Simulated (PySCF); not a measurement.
## C₇H₈FN: excited-state calculation

- system: C₇H₈FN
- method: TDDFT CAM-B3LYP/def2-SVPD, vertical, gas phase, core orbitals frozen in the response (PySCF 2.14.0)

The geometry comes from this level: GFN2-xTB. It belongs to a series of runs on one base structure; here: CAM-B3LYP/def2-SVPD; 3 states; guess atom; conv 1e-07.

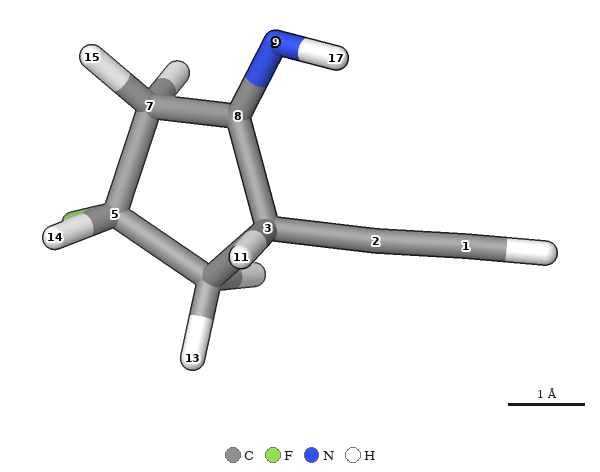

*The structure as given in the input (stick view, seen at a tilt; atoms are numbered from 1 in the order of the input).*

Bond lengths as drawn: C–C 1.20 to 1.53 Å, C–F 1.38 Å, C–H 1.05 to 1.10 Å, C–N 1.25 Å and H–N 1.02 Å.

## Input file
```
{"job": {"kind": "uv", "xc": "CAM-B3LYP", "basis": "def2-SVPD", "nstates": 3, "ntriplets": 5, "tda": false, "scf": {"guess": "atom", "conv": 1e-07}}, "charge": 0, "multiplicity": 1}
C      2.895089    -1.063399    -0.478828
C      1.797204    -0.861745    -0.047180
C      0.482555    -0.533335     0.459695
C     -0.667003    -1.082431    -0.393739
C     -1.802273    -0.083859    -0.162929
F     -2.706250    -0.111127    -1.201463
C     -1.109992     1.274256    -0.062645
C      0.254185     0.980970     0.487502
N      1.023734     1.881121     0.889718
H      3.851547    -1.270691    -0.855856
H      0.398369    -0.898320     1.492479
H     -0.393319    -1.061617    -1.450597
H     -0.942882    -2.101906    -0.128276
H     -2.376211    -0.319516     0.741959
H     -1.643371     2.000194     0.548015
H     -1.002826     1.696244    -1.065074
H      1.934444     1.567192     1.217310
```

The first line tells a small driver script what to run in PySCF; the rest is the geometry in Å.

Launch command:
```bash
OMP_NUM_THREADS=1 python <driver script> task.json out
```

## What the program printed
```
final grid: 144032 points
cycle   1  E = -425.3043884187  dE =  3.202e+00  |g| = 1.054e+00  |ddm| = 1.549e+01
cycle   2  E = -425.3557726363  dE = -5.138e-02  |g| = 9.993e-01  |ddm| = 9.160e+00
cycle   3  E = -425.5674370218  dE = -2.117e-01  |g| = 1.929e-01  |ddm| = 5.718e+00
cycle   4  E = -425.5750900967  dE = -7.653e-03  |g| = 5.578e-02  |ddm| = 5.880e-01
cycle   5  E = -425.5757559678  dE = -6.659e-04  |g| = 1.686e-02  |ddm| = 2.752e-01
cycle   6  E = -425.5758170000  dE = -6.103e-05  |g| = 7.425e-03  |ddm| = 4.964e-02
cycle   7  E = -425.5758295515  dE = -1.255e-05  |g| = 2.173e-03  |ddm| = 2.350e-02
cycle   8  E = -425.5758308050  dE = -1.254e-06  |g| = 5.521e-04  |ddm| = 9.039e-03
cycle   9  E = -425.5758308946  dE = -8.958e-08  |g| = 2.392e-04  |ddm| = 3.652e-03
converged SCF energy = -425.5758308946

Static polarisability (au): isotropic 83.410, principal 65.724 82.709 101.796

Singlet excitations
state   eV       nm        f      main configurations
  1   5.1377    241.3   0.00153   H->L 0.82
  2   6.5747    188.6   0.00042   H-1->L+3 0.15, H-2->L+4 0.14, H-1->L 0.13
  3   6.8126    182.0   0.00356   H-1->L 0.23, H-1->L+3 0.14, H-2->L+4 0.13

Triplet excitations (Tamm-Dancoff, eV): 4.4291 5.0305 5.4886 5.9840 5.9913
```

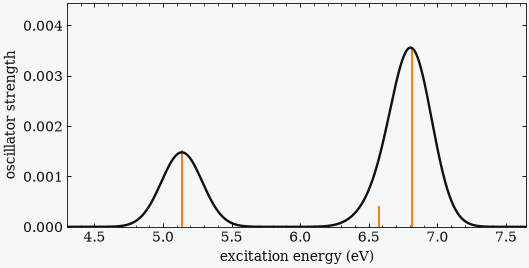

*Computed excitations as sticks (degenerate states added up, dark ones marked on the axis), with a Gaussian envelope of 0.35 eV full width at half maximum, scaled to the tallest.*

Of the 3 states the lowest lies at 5.14 eV (f = 0.002); the strongest line is at 6.81 eV, or 182 nm (f = 0.004).

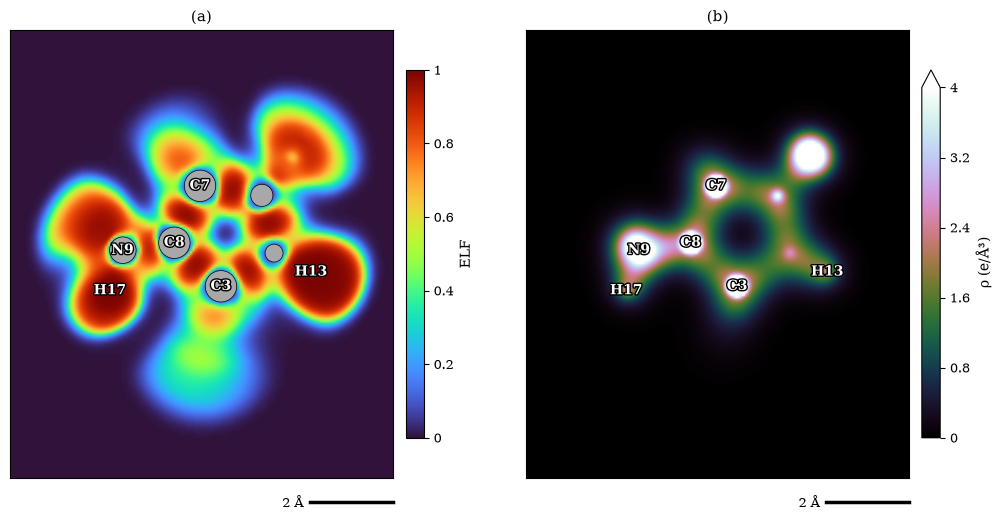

*(a) ELF; (b) electron density on the plane of atoms C3, C8 and C7. Grey discs, where drawn, cover atomic cores.*

C–N (1.25 Å): ρ at the midpoint is about 2.9 e/Å³; the ELF peaks at about 0.90 between the atoms; a multiple bond by its length, whose ELF region spreads away from the axis.

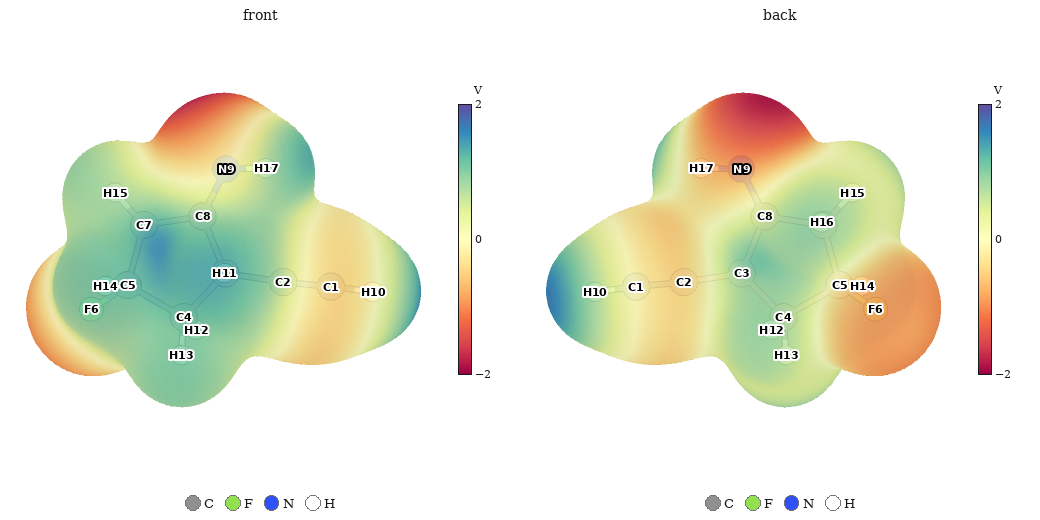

*The electrostatic potential painted on the density surface at 0.002 e/bohr³, seen at a tilt and from behind; the colour scale runs from red (negative) to blue (positive).*

A positive charge is drawn to the negative regions and a negative charge to the positive ones.

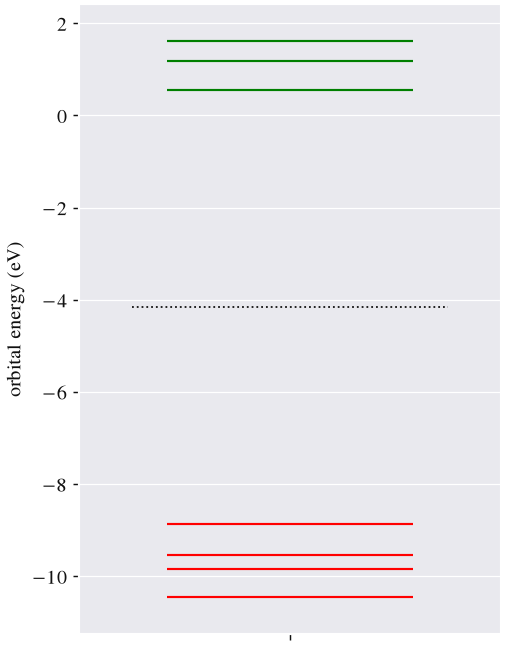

*Orbital energies near the frontier; the dotted line parts filled from empty levels, and levels within 0.02 eV of each other stand side by side.*

Highest filled −8.87 eV, lowest empty 0.56 eV, 9.43 eV apart.

## Results in brief

```json
{"quantity": "outcome", "value": "converged"}
{"quantity": "total energy", "value": "−425.575831 hartree"}
{"quantity": "HOMO", "value": "−8.87 eV"}
{"quantity": "LUMO", "value": "0.56 eV"}
{"quantity": "dipole moment", "value": "2.29 D"}
{"quantity": "mean polarisability", "value": "83.41 a.u."}
{"quantity": "lowest singlet excitation", "value": "5.14 eV"}
{"quantity": "hardware", "value": "1 CPU thread, shared host"}
{"quantity": "wall time", "value": "73 s"}
{"quantity": "peak memory", "value": "1.2 GiB"}
```

Settings chosen away from the usual ones: CAM-B3LYP/def2-SVPD; 3 states; guess atom; conv 1e-07.

Hardware: one thread of Arm Neoverse V1. The machine was shared with other jobs.
